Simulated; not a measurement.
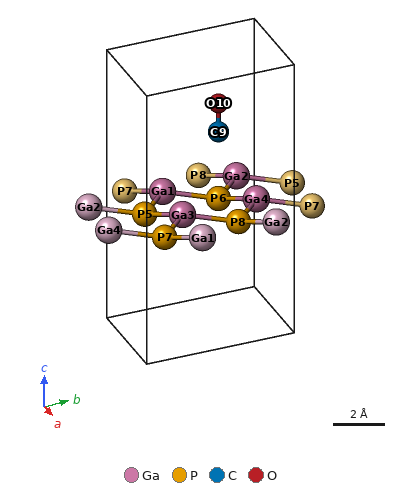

**Figure 1.** The starting structure (ball-and-stick view of the cell of the calculation, with the vacuum cut short, seen slightly off an axis; neighbours outside the cell are drawn fainter; atoms are numbered from 1 in the order of the input). An atom can appear more than once, as a periodic image. Near neighbours in the periodic cell (some may lie outside the picture): Ga has 3 P at 2.28 Å; P has 3 Ga at 2.28 Å; C has 1 O at 1.15 Å; O has 1 C at 1.15 Å.

**Geometry relaxation, with input and output: Ga$_{4}$P$_{4}$CO (part 1 of 3)**

The run: geometry relaxation of Ga$_{4}$P$_{4}$CO (slab, 10 atoms in the cell). Method and program: DFT PBE+D3(BJ), scalar-relativistic, plane waves, PAW, PAW set soft_1, no spin polarisation.

The input holds or restrains some coordinates. Forces given for the steps count only the free coordinates. Figures and captions count atoms from 1; the log counts them from 0 in places.

Input:
```yaml
crystal:
  lattice:
    - [7.7624158695, 0.0, 0.0]
    - [-3.8812079347, 6.7224493377, 0.0]
    - [0.0, 0.0, 17.0468054313]
  atoms:
    - { symbol: Ga, position: [0.1666666667, 0.3333333333, 0.2579254775] }
    - { symbol: Ga, position: [0.1666666667, 0.8333333333, 0.2579254775] }
    - { symbol: Ga, position: [0.6666666667, 0.3333333333, 0.2579254775] }
    - { symbol: Ga, position: [0.6666666667, 0.8333333333, 0.2579254775] }
    - { symbol: P, position: [0.3333333333, 0.1666666667, 0.2346480703] }
    - { symbol: P, position: [0.3333333333, 0.6666666667, 0.2346480703] }
    - { symbol: P, position: [0.8333333333, 0.1666666667, 0.2346480703] }
    - { symbol: P, position: [0.8333333333, 0.6666666667, 0.2346480703] }
    - { symbol: C, position: [0.3333333333, 0.6666666667, 0.392848118] }
    - { symbol: O, position: [0.3333333333, 0.6666666667, 0.4603094382] }
basis:
  ecutwfc: 420
kpoints:
  mp_grid: { grid: [6, 6, 1] }
hamiltonian:
  xc: pbe
  pseudopotentials: { kind: paw, paw: { folder: soft_1 } }
  dispersion: d3bj
scf:
  occupations: { method: gaussian, width: 0.05 }
output:
  forces: true
  eigenvalues: true
  write_density: true
  write_potential: true
  elf: true
  volumetric_format: npy
relax:
  adjacent_minimum: "off"
  f_tol: 0.025
  max_steps: 16
  constraints: [{ sites: [0, 1, 2, 3, 4, 5, 6, 7] }, { sites: [8, 9], fix: xy }]
efield:
  axis: 3
  dipole_correction: true
  ramp_width: 0.04
```

Machine: 1 thread of Arm Neoverse V2, 24 GiB of memory available, shared host.

Run as:
```bash
dft run input.yaml --threads 1 --pin off --max-ram 3072MiB --backend cpu --events-out ev --progress --plain --runs-dir out
```

What the program printed:
```
Engine: dft, aarch64-unknown-linux-gnu
Pseudopotentials: kind: paw
Pseudopotential: Ga, paw, valence charge 13, recommended cutoff 420 eV (normal), [file]
Pseudopotential: P, paw, valence charge 5, recommended cutoff 420 eV (normal), [file]
Pseudopotential: C, paw, valence charge 4, recommended cutoff 420 eV (normal), [file]
Pseudopotential: O, paw, valence charge 6, recommended cutoff 420 eV (normal), [file]
Functional definition: PBE
  parameter kappa = 0.804
  parameter beta = 0.06672455060314922
  exchange = pbe_x(kappa = kappa, mu = beta*pi^2/3)
  correlation = pbe_c(beta = beta)
Crystal: 10 atoms, lattice volume = 889.544 Å³
Basis set: ecut = 420 eV, 17367 PW (Γ), exchange–correlation on 108×108×240 points (8 copies of the dense FFT grid, shifted against one another)
Bands: 51, of which v1, the nominal top of the filled ones, is band 41 counted from 1 (40 counted from 0)
Symmetry: 6 space group operations
Space group: P3m1 (ITA 156), of the structure as read, at distance tolerance 9.6e-5 Å
k-points: 7 of 36 (time reversal used)
Non-local potential: Ga, projectors of the file, l = 0: 2, l = 1: 2, l = 2: 3, l = 3: 1
Non-local potential: P, projectors of the file, l = 0: 2, l = 1: 2, l = 2: 1
Non-local potential: C, projectors of the file, l = 0: 2, l = 1: 2, l = 2: 1
Non-local potential: O, projectors of the file, l = 0: 2, l = 1: 2, l = 2: 1
PAW form: soft (Blöchl's): semilocal exchange-correlation on the pseudo side does not see the compensation charge
PAW one-centre angular grid: Ga, 590 points (default); XC on 64 Gauss nodes
PAW one-centre angular grid: P, 110 points (default); XC on 64 Gauss nodes
PAW one-centre angular grid: C, 110 points (default); XC on 64 Gauss nodes
PAW one-centre angular grid: O, 110 points (default); XC on 64 Gauss nodes
Initial density: superposition of atomic densities (neutral atoms: chi_scale 0, normalization atom)
Initial wavefunctions: pseudopotential atomic-orbital guess
Functional: x = pbe(κ = 0.804, μ = 0.2195149727645171), c = pbe(β = 0.06672455060314922)
SCF iter   1: F=—  HF=-18974.187417 eV  |F-HF|=—  |Δ(HF+E_count)|=         —  Δρ=2.95e-2  dr2=9.60e0  ethr=3.10e-3  p=0.000 e·Å  D=1.86e-6 V/Å  ΔV_dip=-0.00 eV  dr2_dipole=1.69e-1  V_vac-E_F(+/−)=5.89/5.89 eV  ⟨swp⟩=9.4  Hψ=1710  notcnv=0
efield: sawtooth ramp at fractional position 0.8275 (placed from the atoms, in the widest stretch of the axis that holds none; the zero of the levels goes with the place), width 0.0400; the density the first Hamiltonian is built on has a dipole p = 0.000 e·Å; the dipole correction subtracts the counter field D = 1.86e-6 V/Å, which shifts the + side's vacuum level by -0.00 eV against the − side's; the planar-averaged density in the ramp window peaks in size at 5.5e-6 e/Å³
preconditioner: auto → Resta (q_TF=auto, 1.834 Å⁻¹)  ε∞=1.8  [insulator: Δε(μ)=1.633 eV  Ē_g=12.577 eV  σ=0.050 eV  W_gap=1.00  n_scr=92 (ndim 8)  ℏωp=11.1 eV  f_vac=0.673  D(μ)=0.00/eV (n_scr^D=0)  ε∞_Penn≈1.8  vacuum switching on, ρ_ref=1.1e-2 e/Å³]
SCF iter   2: F=—  HF=-18971.869847 eV  |F-HF|=—  |Δ(HF+E_count)|=    2.32e0  Δρ=1.46e-2  dr2=1.70e0  ethr=3.10e-3  p=0.374 e·Å  D=7.62e-2 V/Å  ΔV_dip=-1.30 eV  dr2_dipole=4.60e-2  V_vac-E_F(+/−)=4.26/5.56 eV  ⟨swp⟩=3.4  Hψ=802  notcnv=0  defer=22
SCF iter   3: F=—  HF=-18971.599987 eV  |F-HF|=—  |Δ(HF+E_count)|=   2.70e-1  Δρ=7.59e-3  dr2=5.00e-1  ethr=2.08e-3  p=0.210 e·Å  D=4.28e-2 V/Å  ΔV_dip=-0.73 eV  dr2_dipole=4.27e-3  V_vac-E_F(+/−)=4.18/4.91 eV  ⟨swp⟩=3.3  Hψ=720  notcnv=0  defer=22
SCF iter   4: F=—  HF=-18971.528400 eV  |F-HF|=—  |Δ(HF+E_count)|=   7.16e-2  Δρ=3.47e-3  dr2=7.97e-2  ethr=6.10e-4  p=0.226 e·Å  D=4.60e-2 V/Å  ΔV_dip=-0.78 eV  dr2_dipole=2.81e-3  V_vac-E_F(+/−)=4.07/4.86 eV  ⟨swp⟩=2.3  Hψ=750  notcnv=0  defer=22
SCF iter   5: F=—  HF=-18971.518898 eV  |F-HF|=—  |Δ(HF+E_count)|=   9.50e-3  Δρ=1.11e-3  dr2=1.33e-2  ethr=9.72e-5  p=0.280 e·Å  D=5.69e-2 V/Å  ΔV_dip=-0.97 eV  dr2_dipole=1.15e-3  V_vac-E_F(+/−)=3.91/4.88 eV  ⟨swp⟩=2.4  Hψ=673  notcnv=0  defer=22
SCF iter   6: F=—  HF=-18971.517436 eV  |F-HF|=—  |Δ(HF+E_count)|=   1.46e-3  Δρ=2.62e-4  dr2=4.57e-4  ethr=1.63e-5  p=0.259 e·Å  D=5.27e-2 V/Å  ΔV_dip=-0.90 eV  dr2_dipole=5.59e-7  V_vac-E_F(+/−)=3.94/4.84 eV  ⟨swp⟩=2.0  Hψ=700  notcnv=0  defer=22
SCF iter   7: F=—  HF=-18971.517731 eV  |F-HF|=—  |Δ(HF+E_count)|=   2.95e-4  Δρ=8.18e-5  dr2=5.24e-5  ethr=5.58e-7  p=0.260 e·Å  D=5.28e-2 V/Å  ΔV_dip=-0.90 eV  dr2_dipole=2.43e-6  V_vac-E_F(+/−)=3.94/4.84 eV  ⟨swp⟩=2.0  Hψ=615  notcnv=0  defer=22
SCF iter   8: F=-18971.517772 eV  HF=-18971.517766 eV  |F-HF|=5.99e-6  |Δ(HF+E_count)|=   3.49e-5  Δρ=2.41e-5  dr2=4.15e-6  ethr=1.91e-8  p=0.259 e·Å  D=5.26e-2 V/Å  ΔV_dip=-0.90 eV  dr2_dipole=6.30e-9  V_vac-E_F(+/−)=3.94/4.84 eV  ⟨swp⟩=25.6  Hψ=4257  notcnv=0
SCF 1 converged in 8 iterations: F = -18971.517772 eV  dr2 = 4.15e-6
  greatest PAW one-centre occupation: 0.995 electrons in one spin orbital (limit 2), on the Ga atom at site 2 (counted from 0), in its partial waves of l = 2
relax step   1: F+E_penalty+E_count = -18971.51777179 eV  Δ(F+E_penalty+E_count) = +0.000e0 eV  max|allowed force component| = 3.210e0 eV/Å  Δτ_max = 0.0000 Å  (8 SCF iters, dr2 threshold 1.56e-5 eV, accepted)
Initial density: handed on by an earlier stage of this run
Initial wavefunctions: those handed on with the density
iter 1 solved again at ethr=3.63e-4 eV; its pass at ethr=3.10e-3 eV (dr2=2.98e-1 eV) is discarded
SCF iter   1: F=—  HF=-18971.923634 eV  |F-HF|=—  |Δ(HF+E_count)|=         —  Δρ=1.14e-2  dr2=3.10e-1  ethr=3.63e-4  p=0.259 e·Å  D=5.26e-2 V/Å  ΔV_dip=-0.90 eV  dr2_dipole=1.54e-4  V_vac-E_F(+/−)=3.99/4.88 eV  ⟨swp⟩=1.9  Hψ=1422  notcnv=0  defer=20
efield: sawtooth ramp at fractional position 0.8275 (handed on by an earlier solve), width 0.0400; the density the first Hamiltonian is built on has a dipole p = 0.259 e·Å; the dipole correction subtracts the counter field D = 5.26e-2 V/Å, which shifts the + side's vacuum level by -0.90 eV against the − side's; the planar-averaged density in the ramp window peaks in size at 6.0e-6 e/Å³
preconditioner: auto → Resta (q_TF=auto, 1.834 Å⁻¹)  ε∞=1.7  [insulator: Δε(μ)=1.484 eV  Ē_g=12.870 eV  σ=0.050 eV  W_gap=1.00  n_scr=92 (ndim 8)  ℏωp=11.1 eV  f_vac=0.694  D(μ)=0.00/eV (n_scr^D=0)  ε∞_Penn≈1.7  vacuum switching on, ρ_ref=1.2e-2 e/Å³]
SCF iter   2: F=—  HF=-18971.905538 eV  |F-HF|=—  |Δ(HF+E_count)|=   1.81e-2  Δρ=5.98e-3  dr2=1.05e-1  ethr=3.63e-4  p=0.243 e·Å  D=4.94e-2 V/Å  ΔV_dip=-0.84 eV  dr2_dipole=9.46e-4  V_vac-E_F(+/−)=4.02/4.86 eV  ⟨swp⟩=2.0  Hψ=668  notcnv=0  defer=20
SCF iter   3: F=—  HF=-18971.905956 eV  |F-HF|=—  |Δ(HF+E_count)|=   4.19e-4  Δρ=3.43e-3  dr2=6.53e-2  ethr=1.28e-4  p=0.288 e·Å  D=5.85e-2 V/Å  ΔV_dip=-1.00 eV  dr2_dipole=7.56e-4  V_vac-E_F(+/−)=3.87/4.86 eV  ⟨swp⟩=2.3  Hψ=748  notcnv=0  defer=22
SCF iter   4: F=—  HF=-18971.895583 eV  |F-HF|=—  |Δ(HF+E_count)|=   1.04e-2  Δρ=2.44e-4  dr2=2.92e-4  ethr=7.96e-5  p=0.273 e·Å  D=5.55e-2 V/Å  ΔV_dip=-0.95 eV  dr2_dipole=1.96e-6  V_vac-E_F(+/−)=3.90/4.85 eV  ⟨swp⟩=2.0  Hψ=664  notcnv=0  defer=22
SCF iter   5: F=—  HF=-18971.895628 eV  |F-HF|=—  |Δ(HF+E_count)|=   4.53e-5  Δρ=8.75e-5  dr2=1.71e-4  ethr=3.56e-7  p=0.275 e·Å  D=5.60e-2 V/Å  ΔV_dip=-0.95 eV  dr2_dipole=2.27e-5  V_vac-E_F(+/−)=3.90/4.86 eV  ⟨swp⟩=2.7  Hψ=669  notcnv=0  defer=22
SCF iter   6: F=-18971.895591 eV  HF=-18971.895595 eV  |F-HF|=4.74e-6  |Δ(HF+E_count)|=   3.26e-5  Δρ=3.64e-5  dr2=8.07e-6  ethr=1.22e-7  p=0.272 e·Å  D=5.54e-2 V/Å  ΔV_dip=-0.94 eV  dr2_dipole=1.92e-7  V_vac-E_F(+/−)=3.91/4.85 eV  ⟨swp⟩=20.9  Hψ=3589  notcnv=0
SCF 2 converged in 6 iterations: F = -18971.895591 eV  dr2 = 8.07e-6
[... from here on the iterations of each SCF are left out, up to the last one ...]
relax step   2: F+E_penalty+E_count = -18971.89559075 eV  Δ(F+E_penalty+E_count) = -3.778e-1 eV  max|allowed force component| = 8.854e-1 eV/Å  Δτ_max = 0.1949 Å  (6 SCF iters, dr2 threshold 1.00e-4 eV, accepted)
efield: sawtooth ramp at fractional position 0.8275 (handed on by an earlier solve), width 0.0400; the density the first Hamiltonian is built on has a dipole p = 0.272 e·Å; the dipole correction subtracts the counter field D = 5.54e-2 V/Å, which shifts the + side's vacuum level by -0.94 eV against the − side's; the planar-averaged density in the ramp window peaks in size at 5.9e-6 e/Å³
preconditioner: auto → Resta (q_TF=auto, 1.834 Å⁻¹)  ε∞=1.7  [insulator: Δε(μ)=1.611 eV  Ē_g=12.870 eV  σ=0.050 eV  W_gap=1.00  n_scr=92 (ndim 8)  ℏωp=11.1 eV  f_vac=0.692  D(μ)=0.00/eV (n_scr^D=0)  ε∞_Penn≈1.7  vacuum switching on, ρ_ref=1.2e-2 e/Å³]
SCF 3 converged in 6 iterations: F = -18972.143054 eV  dr2 = 6.71e-6
relax step   3: F+E_penalty+E_count = -18972.14305436 eV  Δ(F+E_penalty+E_count) = -2.475e-1 eV  max|allowed force component| = 6.849e-1 eV/Å  Δτ_max = 0.1968 Å  (6 SCF iters, dr2 threshold 4.90e-5 eV, accepted)
efield: sawtooth ramp at fractional position 0.8275 (handed on by an earlier solve), width 0.0400; the density the first Hamiltonian is built on has a dipole p = 0.274 e·Å; the dipole correction subtracts the counter field D = 5.57e-2 V/Å, which shifts the + side's vacuum level by -0.95 eV against the − side's; the planar-averaged density in the ramp window peaks in size at 5.9e-6 e/Å³
preconditioner: auto → Resta (q_TF=auto, 1.834 Å⁻¹)  ε∞=1.7  [insulator: Δε(μ)=1.678 eV  Ē_g=12.864 eV  σ=0.050 eV  W_gap=1.00  n_scr=92 (ndim 8)  ℏωp=11.1 eV  f_vac=0.690  D(μ)=0.00/eV (n_scr^D=0)  ε∞_Penn≈1.7  vacuum switching on, ρ_ref=1.2e-2 e/Å³]
SCF 4 converged in 6 iterations: F = -18972.297765 eV  dr2 = 8.11e-6
relax step   4: F+E_penalty+E_count = -18972.29776495 eV  Δ(F+E_penalty+E_count) = -1.547e-1 eV  max|allowed force component| = 5.296e-1 eV/Å  Δτ_max = 0.1952 Å  (6 SCF iters, dr2 threshold 3.57e-5 eV, accepted)
efield: sawtooth ramp at fractional position 0.8275 (handed on by an earlier solve), width 0.0400; the density the first Hamiltonian is built on has a dipole p = 0.274 e·Å; the dipole correction subtracts the counter field D = 5.57e-2 V/Å, which shifts the + side's vacuum level by -0.95 eV against the − side's; the planar-averaged density in the ramp window peaks in size at 5.9e-6 e/Å³
preconditioner: auto → Resta (q_TF=auto, 1.834 Å⁻¹)  ε∞=1.8  [insulator: Δε(μ)=1.714 eV  Ē_g=12.845 eV  σ=0.050 eV  W_gap=1.00  n_scr=92 (ndim 8)  ℏωp=11.1 eV  f_vac=0.688  D(μ)=0.00/eV (n_scr^D=0)  ε∞_Penn≈1.8  vacuum switching on, ρ_ref=1.2e-2 e/Å³]
SCF 5 converged in 5 iterations: F = -18972.389853 eV  dr2 = 7.69e-5
relax step   5: F+E_penalty+E_count = -18972.38985280 eV  Δ(F+E_penalty+E_count) = -9.209e-2 eV  max|allowed force component| = 8.540e-1 eV/Å  Δτ_max = 0.2000 Å  (5 SCF iters, dr2 threshold 1.00e-4 eV, accepted)
efield: sawtooth ramp at fractional position 0.8275 (handed on by an earlier solve), width 0.0400; the density the first Hamiltonian is built on has a dipole p = 0.270 e·Å; the dipole correction subtracts the counter field D = 5.49e-2 V/Å, which shifts the + side's vacuum level by -0.94 eV against the − side's; the planar-averaged density in the ramp window peaks in size at 5.8e-6 e/Å³
preconditioner: auto → Resta (q_TF=auto, 1.834 Å⁻¹)  ε∞=1.8  [insulator: Δε(μ)=1.735 eV  Ē_g=12.850 eV  σ=0.050 eV  W_gap=1.00  n_scr=92 (ndim 8)  ℏωp=11.1 eV  f_vac=0.686  D(μ)=0.00/eV (n_scr^D=0)  ε∞_Penn≈1.8  vacuum switching on, ρ_ref=1.2e-2 e/Å³]
SCF 6 converged in 6 iterations: F = -18972.445928 eV  dr2 = 1.09e-5
relax step   6: F+E_penalty+E_count = -18972.44592759 eV  Δ(F+E_penalty+E_count) = -5.607e-2 eV  max|allowed force component| = 1.019e-1 eV/Å  Δτ_max = 0.2000 Å  (6 SCF iters, dr2 threshold 1.00e-4 eV, accepted)
efield: sawtooth ramp at fractional position 0.8275 (handed on by an earlier solve), width 0.0400; the density the first Hamiltonian is built on has a dipole p = 0.272 e·Å; the dipole correction subtracts the counter field D = 5.53e-2 V/Å, which shifts the + side's vacuum level by -0.94 eV against the − side's; the planar-averaged density in the ramp window peaks in size at 5.8e-6 e/Å³
preconditioner: auto → Resta (q_TF=auto, 1.834 Å⁻¹)  ε∞=1.8  [insulator: Δε(μ)=1.746 eV  Ē_g=12.852 eV  σ=0.050 eV  W_gap=1.00  n_scr=92 (ndim 8)  ℏωp=11.1 eV  f_vac=0.685  D(μ)=0.00/eV (n_scr^D=0)  ε∞_Penn≈1.8  vacuum switching on, ρ_ref=1.2e-2 e/Å³]
SCF 7 converged in 7 iterations: F = -18972.473901 eV  dr2 = 4.57e-7
relax step   7: F+E_penalty+E_count = -18972.47390143 eV  Δ(F+E_penalty+E_count) = -2.797e-2 eV  max|allowed force component| = 2.473e-1 eV/Å  Δτ_max = 0.1949 Å  (7 SCF iters, dr2 threshold 6.49e-7 eV, accepted)
efield: sawtooth ramp at fractional position 0.8275 (handed on by an earlier solve), width 0.0400; the density the first Hamiltonian is built on has a dipole p = 0.273 e·Å; the dipole correction subtracts the counter field D = 5.56e-2 V/Å, which shifts the + side's vacuum level by -0.95 eV against the − side's; the planar-averaged density in the ramp window peaks in size at 5.8e-6 e/Å³
preconditioner: auto → Resta (q_TF=auto, 1.834 Å⁻¹)  ε∞=1.8  [insulator: Δε(μ)=1.752 eV  Ē_g=12.850 eV  σ=0.050 eV  W_gap=1.00  n_scr=92 (ndim 8)  ℏωp=11.1 eV  f_vac=0.684  D(μ)=0.00/eV (n_scr^D=0)  ε∞_Penn≈1.8  vacuum switching on, ρ_ref=1.2e-2 e/Å³]
SCF 8 converged in 7 iterations: F = -18972.486911 eV  dr2 = 6.26e-7
```

Cost: the PBE+D3(BJ) relaxation behind this (10 atoms in its input) took 5.9 min (wall time) on one thread of Arm Neoverse V2. The machine was shared, and the program was a development build.
